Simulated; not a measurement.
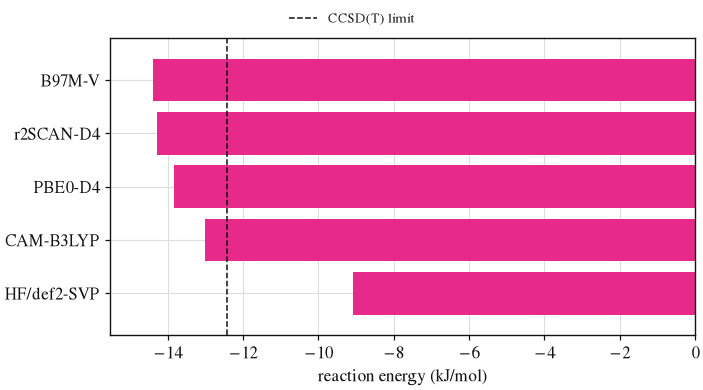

Electronic reaction energy of CH₂BBrO (BrC1BO1) + H₂S (S) → CH₃BOS (SC1BO1) + HBr (Br) (SMILES in brackets) at several levels (functionals in def2-TZVPP unless a basis is named), isolated molecules at PBE0-D4 triple-zeta geometries, minima by their frequencies, no zero-point or thermal terms. The line is frozen-core CCSD(T) at the basis limit (MP2 extrapolated from triple and quadruple zeta, plus CCSD(T) less MP2 in a smaller set). No dispersion term is added to CAM-B3LYP. The distance of HF/def2-SVP to the limit includes basis error.

Question: Which level comes closest to the line (CCSD(T) limit), and which misses most?

Answer: Closest CAM-B3LYP (−13.0 kJ/mol), against −12.4 kJ/mol; farthest HF/def2-SVP (−9.1 kJ/mol).

Question: Give the values.

Answer:
| level | kJ/mol | less CCSD(T) limit |
| --- | --- | --- |
| B97M-V | −14.4 | −2.0 |
| r2SCAN-D4 | −14.3 | −1.9 |
| PBE0-D4 | −13.8 | −1.4 |
| CAM-B3LYP | −13.0 | −0.6 |
| HF/def2-SVP | −9.1 | 3.3 |
| CCSD(T) limit | −12.4 | 0.0 |

Caveats: no scalar relativity up to krypton; outer-core shells are correlated without core-valence functions, which makes the correlated values less sure.
